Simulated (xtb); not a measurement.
Polarizability calculation of CH$_{8}$O$_{2}$Si$_{2}$

- system: CH$_{8}$O$_{2}$Si$_{2}$, SMILES CO[SiH2]O[SiH3]
- method: PTB (xtb 6.7.1 later snapshot)

The geometry comes from this level: PBE0-D4/def2-TZVP.

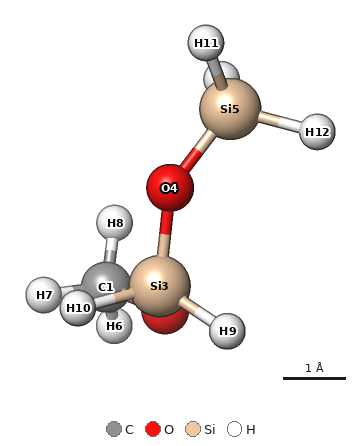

Fig. 1: The structure (ball-and-stick view, seen at a tilt; atoms are numbered from 1 in the order of the input). Bond lengths as drawn: C–H 1.09 to 1.10 Å, C–O 1.41 Å, H–Si 1.48 to 1.49 Å and O–Si 1.63 to 1.64 Å.

### The input (mol.xyz)
```
13
start
C     -1.237500    -0.620900     1.689800
O     -0.202700    -1.235100     0.954600
Si     1.158400    -0.467100     0.482800
O      0.858100     0.695800    -0.622400
Si     0.200600     0.997400    -2.090500
H     -1.861200    -1.403400     2.124800
H     -0.843000     0.001100     2.501900
H     -1.861500     0.004000     1.042900
H      2.019600    -1.517200    -0.102500
H      1.785300     0.218700     1.639800
H      0.728600     2.293900    -2.579800
H      0.554700    -0.080200    -3.051400
H     -1.278900     1.078100    -1.975300
```

Run on 1 thread of Arm Neoverse N1, 98 GiB of memory available, shared host.

Run as:
```bash
xtb --ptb --alpha -- mol.xyz | tee run.log
```

### What the program printed
```
* xtb version 6.7.1
   ID    Z sym.   atoms
    1    6 C      1
    2    8 O      2, 4
    3   14 Si     3, 5
    4    1 H      6-13

           -------------------------------------------------
          |                Calculation Setup                |
           -------------------------------------------------

          program call               : xtb --ptb --alpha -- mol.xyz
          coordinate file            : mol.xyz
          omp threads                :                     1

           -------------------------------------------------
          |                      P T B                      |
           -------------------------------------------------

                              @@@ @

          ...................................................
          :                      SETUP                      :
          :.................................................:
          :  # atomic orbitals                 105          :
          :  # shells                           49          :
          :  # electrons                        32          :
          :  # open shells                       0          :
          :  max. iterations                     2          :
          :  Hamiltonian                       PTB          :
          :  PC potential                    false          :
          :  electronic temp.          300.0000000     K    :
          :  -> integral cutoff          0.2500000E+02      :
          :  verbosity level                     2          :
          ...................................................

          --- Calculation progress: ---
              1st iteration...
              2nd iteration...
          --- Two-step SCF done. ---

           -------------------------------------------------
          |                Property Printout                |
           -------------------------------------------------

    * Orbital Energies and Occupations

         #    Occupation            Energy/Eh            Energy/eV
      -------------------------------------------------------------
         1        2.0000           -1.2398013             -33.7367
       ...           ...                  ...                  ...
         4        2.0000           -0.7516740             -20.4541
         5        2.0000           -0.6844453             -18.6247
         6        2.0000           -0.5688198             -15.4784
         7        2.0000           -0.5619539             -15.2915
         8        2.0000           -0.5567629             -15.1503
         9        2.0000           -0.5233873             -14.2421
        10        2.0000           -0.5168987             -14.0655
        11        2.0000           -0.4766167             -12.9694
        12        2.0000           -0.4401902             -11.9782
        13        2.0000           -0.4092082             -11.1351
        14        2.0000           -0.3767901             -10.2530
        15        2.0000           -0.3667401              -9.9795
        16        2.0000           -0.3590026              -9.7690 (HOMO)
        17                          0.1320121               3.5922 (LUMO)
        18                          0.1669275               4.5423
        19                          0.2098839               5.7112
        20                          0.2510946               6.8326
        21                          0.2610421               7.1033
        22                          0.2699777               7.3465
        23                          0.2864985               7.7960
        24                          0.2935876               7.9889
        25                          0.3074142               8.3652
        26                          0.3227018               8.7812
        27                          0.3491720               9.5015
       ...                                ...                  ...
       105                        187.9551743            5114.5206
      -------------------------------------------------------------
                  HL-Gap            0.4910148 Eh           13.3612 eV
             Fermi-level            0.0000000 Eh            0.0000 eV

    * Atomic partial charges (q)     Shell populations (p)
    ------------------------------------------------------------------------------------
      #  sym   q                     1          2          3          4          5
    ------------------------------------------------------------------------------------
      1  C    -0.10133               0.53984    0.26592    2.14180    0.79809    0.35569
      2  O    -0.29602               1.11308    0.37969    3.47699    1.26639    0.05988
      3  Si    0.67560               0.57450    0.16082    1.52763    0.37800    0.68345
      4  O    -0.55365               1.15198    0.39907    3.51703    1.46425    0.02132
      5  Si    0.54507               0.62372    0.18332    1.72071    0.44761    0.47955
      6  H     0.05508               0.68176    0.13226    0.13090
      7  H     0.03740               0.68521    0.14409    0.13330
      8  H     0.04584               0.68297    0.13976    0.13143
      9  H    -0.07466               0.77844    0.24130    0.05493
     10  H    -0.07537               0.77740    0.24291    0.05507
     11  H    -0.07942               0.78413    0.23716    0.05814
     12  H    -0.09070               0.78840    0.24273    0.05958
     13  H    -0.08783               0.78512    0.24355    0.05916
    ------------------------------------------------------------------------------------
      total:   0.00000

Wiberg/Mayer (AO) data.
largest (>0.10) Wiberg bond orders for each atom

 ---------------------------------------------------------------------------
     #   Z sym  total        # sym  WBO       # sym  WBO       # sym  WBO
 ---------------------------------------------------------------------------
     1   6      4.001 --     7      1.003     6      0.995     8      0.995
                             2      0.975
     2   8      2.098 --     3      1.017     1      0.975
     3  14      3.766 --     2      1.017     4      0.935     9      0.922
                            10      0.902
     4   8      2.077 --     5      0.935     3      0.935
     5  14      3.793 --    11      0.954    12      0.947    13      0.943
                             4      0.935
     6   1      1.010 --     1      0.995
     7   1      1.035 --     1      1.003
     8   1      1.027 --     1      0.995
     9   1      1.040 --     3      0.922
    10   1      1.040 --     3      0.902
    11   1      1.026 --     5      0.954
    12   1      1.031 --     5      0.947
    13   1      1.028 --     5      0.943
 ---------------------------------------------------------------------------

Topologies differ in total number of bonds
Writing topology from bond orders to xtbtopo.mol

 --------------------------------------
    Molecular dipole moment (a.u.)
    X        Y        Z
 --------------------------------------
   -0.2367   0.2332   0.1693
 --------------------------------------
    Total dipole moment (a.u. / Debye):
    0.3729   0.9478

 --------------------------------------
    Molecular quadrupole tensor: (a.u.)
         X         Y         Z
    X    1.0496
    Y   -1.3556   -3.3557
    Z   -1.5958    2.6444    2.3061

 --------------------------------------
    Numerical polarizability tensor: (a.u.)
         X         Y         Z
    X   60.8200   -1.3892   -0.0220
    Y   -1.3892   57.1381   -2.8910
    Z   -0.0220   -2.8910   64.2275
 --------------------------------------
    Total isotropic dipole polarizability (a.u. / Å³):
   60.7285   8.9990

------------------------------------------------------------------------
------------------------------------------------------------------------
 total:
 *  cpu-time:     0 d,  0 h,  0 min,  0.074 sec
 * ratio c/w:     0.998 speedup
 SCF:
 *  cpu-time:     0 d,  0 h,  0 min,  0.072 sec
 * ratio c/w:     0.998 speedup
```

### Standard error
```
normal termination of xtb
```

### Key numbers

| quantity | value |
| --- | --- |
| outcome | converged |
| electrons treated | 32 |
| HOMO | −9.77 eV |
| LUMO | 3.59 eV |
| dipole moment | 0.95 D |
| peak memory | 0.072 GiB |
